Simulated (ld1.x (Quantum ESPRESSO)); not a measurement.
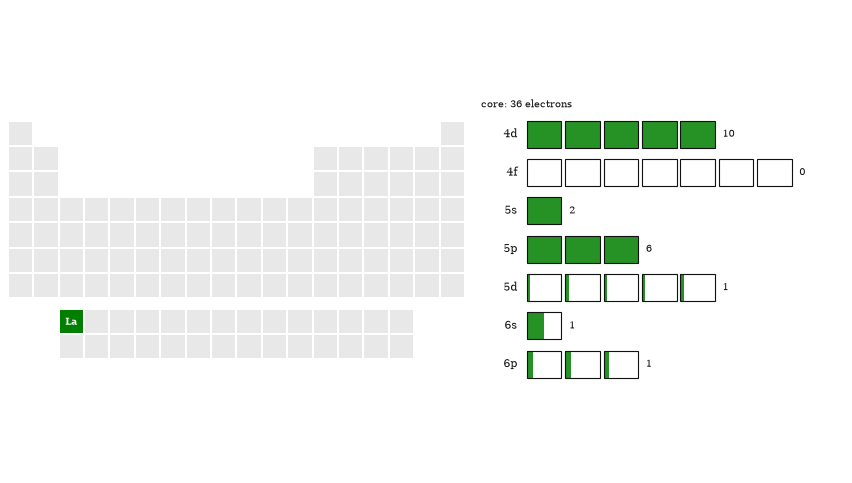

Left, the place of lanthanum in the periodic table; right, the valence shells of the reference configuration: a box for each of the 2l + 1 orbitals, shaded by the share of the shell that is filled, with the electron count at the right.

# Run report: La, pseudopotential generation

System: lanthanum (La, Z = 57), core [Kr], reference valence 4d10 4f0 5s2 5p6 5d1 6s1 6p1, valence charge 21.
Method: ultrasoft potential, PBEsol, scalar-relativistic, made with ld1.x (Quantum ESPRESSO) 7.5.

Key numbers:

- outcome: generated, but the overlap operator is not positive, so unusable
- configuration tests: test run stopped at test 1 of 7 (negative rho)
- lowest eigenvalue of the overlap operator S in a Bessel basis (separate test): -1.5 (s channel); it is negative, so in a basis up to 400 Ry S is not positive definite
- density cutoff estimated by the generator: 548 Ry
- range over which the phases arctan(r u′/u) at the test radius agree within 0.05 rad (a looser test near the poles than one of phase shifts): p: up to about 1.6 Ry; d: up to about 2.8 Ry; f: over the whole range computed; s: not judged
- hardware: 1 CPU thread, shared host
- wall time: 1.4 s

Remarks:

The s and p channels couldn't be tested for ghost states or cutoffs, since the overlap operator isn't positive definite there.

Input:
```
 &input
   title='La', zed=57., rel=1, dft='PBESOL', iswitch=3,
   config='[Xe] 4f0 5d1 6s1 6p1',
   nld=4, rlderiv=2.85, eminld=-10.0, emaxld=5.0, deld=0.04
 /
 &inputp
   pseudotype=3, tm=.true., lloc=-1, rcloc=2.64,
   nlcc=.true., new_core_ps=.true.,
   which_augfun='PSQ', rmatch_augfun=1.00,
   file_pseudopw='La.UPF', file_wfcaegen='ae.wfc', file_wfcncgen='nc.wfc', file_beta='beta', file_chi='chi', file_wfcusgen='us.wfc'
 /
8
5S  1  0   2.00   0.00  1.95  2.35  0.0
6S  2  0   1.00   0.00  1.95  2.35  0.0
5P  2  1   6.00   0.00  2.35  2.55  0.0
6P  3  1   1.00   0.00  2.35  2.55  0.0
4D  3  2  10.00   0.00  1.20  1.30  0.0
5D  4  2   1.00   0.00  1.20  1.30  0.0
4F  4  3   0.00   0.00  1.10  1.40  0.0
4F  4  3   0.00   0.50  1.10  1.40  0.0
 &test
   configts(1)='4d10 4f0 5s2 5p6 5d1 6s1 6p1'
 /
```

Input of the test run:
```
 &input
   title='La', zed=57., rel=1, dft='PBESOL', iswitch=2,
   config='[Xe] 4f0 5d1 6s1 6p1'
 /
 &test
   file_pseudo='La.UPF', nconf=8,
   configts(1)='4d10 4f0 5s2 5p6 5d1 6s1 6p1',
   configts(2)='4d10 4f0 5s2 5p6 5d1 6s2 6p0',
   configts(3)='4d10 4f0 5s2 5p6 5d1 6s1 6p0',
   configts(4)='4d10 4f0 5s2 5p6 5d1 6s0 6p0',
   configts(5)='4d10 4f0 5s1 5p6 5d1 6s2 6p0',
   configts(6)='4d10 4f1 5s2 5p6 5d0 6s1 6p0',
   configts(7)='4d10 4f0 5s2 5p6 5d0 6s2 6p0',
   configts(8)='4d10 4f0 5s2 5p6 5d1 6s1.5 6p0'
 /
```

Command:
```bash
ld1.x < La.in > La.out
```

Output:
```
     Program LD1 v.7.5
     --------------------------- All-electron run ----------------------------

     La
     scalar relativistic calculation

     atomic number is 57.00
     dft =PBESOL   lsd =0 sic =0 latt =0  beta=0.20 tr2=1.0E-14
     Exchange-correlation= PBESOL
                           (   1   4  10   8   0   0   0)
     mesh =1253 r(mesh) = 100.17801 a.u. xmin = -7.00 dx = 0.01250
     1 Ry =  13.60569312 eV, c = 137.03599908

     n l     nl                  e(Ry)          e(Ha)          e(eV)
     1 0     1S 1( 2.00)     -2847.0255     -1423.5127    -38735.7550
     2 0     2S 1( 2.00)      -453.3107      -226.6553     -6167.6057
     2 1     2P 1( 6.00)      -406.3449      -203.1725     -5528.6044
     3 0     3S 1( 2.00)       -97.0078       -48.5039     -1319.8580
     3 1     3P 1( 6.00)       -82.0128       -41.0064     -1115.8407
     4 0     4S 1( 2.00)       -19.6424        -9.8212      -267.2489
     4 1     4P 1( 6.00)       -14.7653        -7.3826      -200.8916
     3 2     3D 1(10.00)       -60.4572       -30.2286      -822.5624
     5 0     5S 1( 2.00)        -2.9446        -1.4723       -40.0632
     5 1     5P 1( 6.00)        -1.7268        -0.8634       -23.4946
     4 2     4D 1(10.00)        -7.7097        -3.8549      -104.8960
     4 3     4F 1( 0.00)        -0.4040        -0.2020        -5.4969
     5 2     5D 1( 1.00)        -0.2919        -0.1460        -3.9715
     6 0     6S 1( 1.00)        -0.3166        -0.1583        -4.3079
     6 1     6P 1( 1.00)        -0.1366        -0.0683        -1.8589

     final scf error:  8.2E-16 reached in  24 iterations

     Etot =  -16979.835328 Ry,   -8489.917664 Ha, -231022.428756 eV

     Ekin =   17960.160668 Ry,    8980.080334 Ha,  244360.434486 eV
     Encl =  -41094.972291 Ry,  -20547.486146 Ha, -559125.581893 eV
     Eh   =    6554.473381 Ry,    3277.236690 Ha,   89178.153398 eV
     Exc  =    -399.497085 Ry,    -199.748543 Ha,   -5435.434747 eV

     normalization and overlap integrals

     s(1S/1S) =  1.000000  <r> =   0.0251  <r2> =    0.0009  r(max) =   0.0161
     s(2S/2S) =  1.000000  <r> =   0.1075  <r2> =    0.0136  r(max) =   0.0914
     s(2P/2P) =  1.000000  <r> =   0.0943  <r2> =    0.0108  r(max) =   0.0729
     s(3S/3S) =  1.000000  <r> =   0.2853  <r2> =    0.0930  r(max) =   0.2610
     s(3P/3P) =  1.000000  <r> =   0.2833  <r2> =    0.0930  r(max) =   0.2546
     s(4S/4S) =  1.000000  <r> =   0.6544  <r2> =    0.4830  r(max) =   0.6108
     s(4P/4P) =  1.000000  <r> =   0.6933  <r2> =    0.5464  r(max) =   0.6341
     s(3D/3D) =  1.000000  <r> =   0.2600  <r2> =    0.0798  r(max) =   0.2111
     s(5S/5S) =  1.000000  <r> =   1.5551  <r2> =    2.7156  r(max) =   1.4112
     s(5P/5P) =  1.000000  <r> =   1.7996  <r2> =    3.6670  r(max) =   1.5792
     s(4D/4D) =  1.000000  <r> =   0.7678  <r2> =    0.6837  r(max) =   0.6750
     s(4F/4F) =  1.000000  <r> =   1.1727  <r2> =    1.8371  r(max) =   0.7460
     s(5D/5D) =  1.000000  <r> =   2.9078  <r2> =   10.1238  r(max) =   2.1857
     s(6S/6S) =  1.000000  <r> =   4.3407  <r2> =   21.2749  r(max) =   3.7414
     s(6P/6P) =  1.000000  <r> =   5.7351  <r2> =   37.3709  r(max) =   4.9256

     ------------------------ End of All-electron run ------------------------

     --------------------- Generating US pseudopotential ---------------------

      Generating local potential from pseudized AE potential:
      Matching radius rcloc =   2.6400

      Local pseudo, rcloc= 2.670 Estimated cut-off energy=     3.51 Ry

      Computing core charge for nlcc:

       r > 0.48 : true rho core
      Core charge pseudized with two Bessel functions
      Integrated core pseudo-charge :  18.86
      Wfc-us  5S rcutus= 2.356  Estimated cut-off energy=     9.83 Ry
      Wfc-us  6S rcutus= 2.356  Estimated cut-off energy=    19.51 Ry
      Wfc-us  5P rcutus= 2.539  Estimated cut-off energy=    13.03 Ry
      Wfc-us  6P rcutus= 2.539  Estimated cut-off energy=    23.05 Ry
      Wfc-us  4D rcutus= 1.293  Estimated cut-off energy=    73.35 Ry
      Wfc-us  5D rcutus= 1.293  Estimated cut-off energy=   129.60 Ry
      Wfc-us  4F rcutus= 1.394  Estimated cut-off energy=    80.77 Ry
      Wfc-us  4F rcutus= 1.394  Estimated cut-off energy=    88.48 Ry

     Q pseudized with Bessel functions
     Expected ecutrho=     547.5874 due to l1=  3   l2=  3

     ------------------- End of pseudopotential generation -------------------

     --------------------------- All-electron run ----------------------------

     La
     scalar relativistic calculation

     atomic number is 57.00
     dft =PBESOL   lsd =0 sic =0 latt =0  beta=0.20 tr2=1.0E-14
     Exchange-correlation= PBESOL
                           (   1   4  10   8   0   0   0)
     mesh =1253 r(mesh) = 100.17801 a.u. xmin = -7.00 dx = 0.01250
     1 Ry =  13.60569312 eV, c = 137.03599908

     n l     nl                  e(Ry)          e(Ha)          e(eV)
     1 0     1S 1( 2.00)     -2847.0255     -1423.5127    -38735.7550
     2 0     2S 1( 2.00)      -453.3107      -226.6553     -6167.6057
     2 1     2P 1( 6.00)      -406.3449      -203.1725     -5528.6044
     3 0     3S 1( 2.00)       -97.0078       -48.5039     -1319.8580
     3 1     3P 1( 6.00)       -82.0128       -41.0064     -1115.8407
     4 0     4S 1( 2.00)       -19.6424        -9.8212      -267.2489
     4 1     4P 1( 6.00)       -14.7653        -7.3826      -200.8916
     3 2     3D 1(10.00)       -60.4572       -30.2286      -822.5624
     5 0     5S 1( 2.00)        -2.9446        -1.4723       -40.0632
     5 1     5P 1( 6.00)        -1.7268        -0.8634       -23.4946
     4 2     4D 1(10.00)        -7.7097        -3.8549      -104.8960
     4 3     4F 1( 0.00)        -0.4040        -0.2020        -5.4969
     5 2     5D 1( 1.00)        -0.2919        -0.1460        -3.9715
     6 0     6S 1( 1.00)        -0.3166        -0.1583        -4.3079
     6 1     6P 1( 1.00)        -0.1366        -0.0683        -1.8589

     final scf error:  8.2E-16 reached in  24 iterations

     Etot =  -16979.835328 Ry,   -8489.917664 Ha, -231022.428756 eV

     Ekin =   17960.160668 Ry,    8980.080334 Ha,  244360.434486 eV
     Encl =  -41094.972291 Ry,  -20547.486146 Ha, -559125.581893 eV
     Eh   =    6554.473381 Ry,    3277.236690 Ha,   89178.153398 eV
     Exc  =    -399.497085 Ry,    -199.748543 Ha,   -5435.434747 eV

     normalization and overlap integrals

     s(1S/1S) =  1.000000  <r> =   0.0251  <r2> =    0.0009  r(max) =   0.0161
     s(2S/2S) =  1.000000  <r> =   0.1075  <r2> =    0.0136  r(max) =   0.0914
     s(2P/2P) =  1.000000  <r> =   0.0943  <r2> =    0.0108  r(max) =   0.0729
     s(3S/3S) =  1.000000  <r> =   0.2853  <r2> =    0.0930  r(max) =   0.2610
     s(3P/3P) =  1.000000  <r> =   0.2833  <r2> =    0.0930  r(max) =   0.2546
     s(4S/4S) =  1.000000  <r> =   0.6544  <r2> =    0.4830  r(max) =   0.6108
     s(4P/4P) =  1.000000  <r> =   0.6933  <r2> =    0.5464  r(max) =   0.6341
     s(3D/3D) =  1.000000  <r> =   0.2600  <r2> =    0.0798  r(max) =   0.2111
     s(5S/5S) =  1.000000  <r> =   1.5551  <r2> =    2.7156  r(max) =   1.4112
     s(5P/5P) =  1.000000  <r> =   1.7996  <r2> =    3.6670  r(max) =   1.5792
     s(4D/4D) =  1.000000  <r> =   0.7678  <r2> =    0.6837  r(max) =   0.6750
     s(4F/4F) =  1.000000  <r> =   1.1727  <r2> =    1.8371  r(max) =   0.7460
     s(5D/5D) =  1.000000  <r> =   2.9078  <r2> =   10.1238  r(max) =   2.1857
     s(6S/6S) =  1.000000  <r> =   4.3407  <r2> =   21.2749  r(max) =   3.7414
     s(6P/6P) =  1.000000  <r> =   5.7351  <r2> =   37.3709  r(max) =   4.9256

     ------------------------ End of All-electron run ------------------------

     Computing logarithmic derivative in   2.85970
     Computing logarithmic derivative in   2.85970
     Computing the partial wave expansion
     R is outside the sphere for l=    0 j= 0.00
     R is outside the sphere for l=    0 j= 0.00
     R is outside the sphere for l=    1 j= 0.00
     R is outside the sphere for l=    1 j= 0.00
     R is outside the sphere for l=    2 j= 0.00
     R is outside the sphere for l=    2 j= 0.00
     R is outside the sphere for l=    3 j= 0.00
     R is outside the sphere for l=    3 j= 0.00

     ---------------------- Testing the pseudopotential ----------------------

     La
     scalar relativistic calculation

     atomic number is 57.00   valence charge is 21.00
     dft =PBESOL   lsd =0 sic =0 latt =0  beta=0.20 tr2=1.0E-14
     mesh =1253 r(mesh) = 100.17801 xmin = -7.00 dx = 0.01250

     n l     nl             e AE (Ry)        e PS (Ry)    De AE-PS (Ry)
     3 2     4D   1(10.00)       -7.70971       -7.70960       -0.00011
     4 3     4F   1( 0.00)       -0.40402       -0.40393       -0.00008
     1 0     5S   1( 2.00)       -2.94459       -2.94455       -0.00004
     2 1     5P   1( 6.00)       -1.72682       -1.72679       -0.00003
     4 2     5D   1( 1.00)       -0.29190       -0.29187       -0.00003
     2 0     6S   1( 1.00)       -0.31663       -0.31662       -0.00001
     3 1     6P   1( 1.00)       -0.13663       -0.13662       -0.00000

     eps = 5.4E-15  iter =  7

     Etot =  -16979.835328 Ry,   -8489.917664 Ha, -231022.428756 eV
     Etotps =  -447.933452 Ry,    -223.966726 Ha,   -6094.445083 eV

     Ekin =     108.400126 Ry,      54.200063 Ha,    1474.858845 eV
     Encl =    -624.674820 Ry,    -312.337410 Ha,   -8499.133909 eV
     Ehrt =     285.590775 Ry,     142.795387 Ha,    3885.660437 eV
     Ecxc =    -115.357306 Ry,     -57.678653 Ha,   -1569.516099 eV
     (Ecc =     -73.811829 Ry,     -36.905915 Ha,   -1004.261097 eV)
     Epseu=    -101.892226 Ry,     -50.946113 Ha,   -1386.314357 eV

     ---------------------- End of pseudopotential test ----------------------
```

Output of the test run (extracts):
```
     ---------------------- Testing the pseudopotential ----------------------

     La
     scalar relativistic calculation

     atomic number is 57.00   valence charge is 21.00
     dft =PBESOL   lsd =0 sic =0 latt =0  beta=0.20 tr2=1.0E-14
     mesh =1253 r(mesh) = 100.17801 xmin = -7.00 dx = 0.01250

     n l     nl             e AE (Ry)        e PS (Ry)    De AE-PS (Ry)
     3 2     4D   1(10.00)       -7.70971       -7.70960       -0.00011
     4 3     4F   1( 0.00)       -0.40402       -0.40393       -0.00008
     1 0     5S   1( 2.00)       -2.94459       -2.94455       -0.00004
     2 1     5P   1( 6.00)       -1.72682       -1.72679       -0.00003
     4 2     5D   1( 1.00)       -0.29190       -0.29187       -0.00003
     2 0     6S   1( 1.00)       -0.31663       -0.31662       -0.00001
     3 1     6P   1( 1.00)       -0.13663       -0.13662       -0.00000

     eps = 5.4E-15  iter =  7

     Etot =  -16979.835328 Ry,   -8489.917664 Ha, -231022.428756 eV
     Etotps =  -447.933452 Ry,    -223.966726 Ha,   -6094.445083 eV

     Ekin =     108.400126 Ry,      54.200063 Ha,    1474.858845 eV
     Encl =    -624.674820 Ry,    -312.337410 Ha,   -8499.133909 eV
     Ehrt =     285.590775 Ry,     142.795387 Ha,    3885.660437 eV
     Ecxc =    -115.357306 Ry,     -57.678653 Ha,   -1569.516099 eV
     (Ecc =     -73.811829 Ry,     -36.905915 Ha,   -1004.261097 eV)
     Epseu=    -101.892226 Ry,     -50.946113 Ha,   -1386.314357 eV

     ---------------------- End of pseudopotential test ----------------------
```

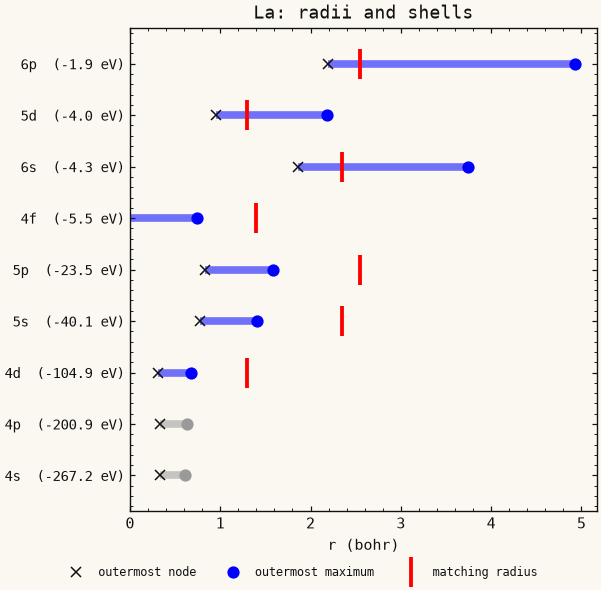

Outer shells of the all-electron reference atom: each bar runs from the outermost node (or the nucleus) to the outermost maximum of u(r); the tick is the radius chosen for the pseudo-wave. Shells without a tick have no pseudo-wave of their own. Levels, nodes and maxima are from ld1.x, scalar-relativistic.

- Radii against the shells: 4d: 1.30 bohr, outside the maximum; 5s: 2.35 bohr, outside the maximum; 5p: 2.55 bohr, outside the maximum; 4f: 1.40 bohr, outside the maximum; 6s: 2.35 bohr, between node and maximum; 5d: 1.30 bohr, between node and maximum; 6p: 2.55 bohr, between node and maximum. The s and p channels couldn't be tested for ghost states or cutoffs, since the overlap operator isn't positive definite there.

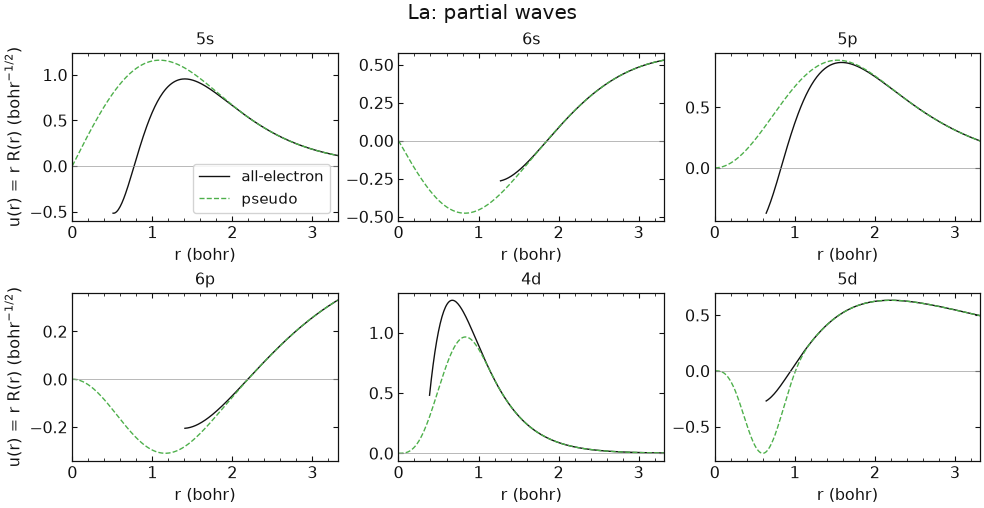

All-electron valence functions (solid) with their pseudo partners (dashed). The innermost oscillations of some all-electron curves aren't drawn. Reference configuration 4d10 4f0 5s2 5p6 5d1 6s1 6p1.

- Matching radii: 5s at 2.35 bohr; 6s at 2.35 bohr; 5p at 2.55 bohr; 6p at 2.55 bohr; 4d at 1.30 bohr; 5d at 1.30 bohr. The curves merge smoothly, so the plot gives these only roughly.
- Nodes of the pseudo-waves: 5s has no node; 6s has a node at about 1.9 bohr; 5p has no node; 6p has a node at about 2.2 bohr; 4d has no node; 5d has a node at about 1.0 bohr. A node in 6s, 6p and 5d is allowed, since a lower shell of the same l is also in the valence. The potential isn't sound: its overlap operator has a negative eigenvalue, -1.5.
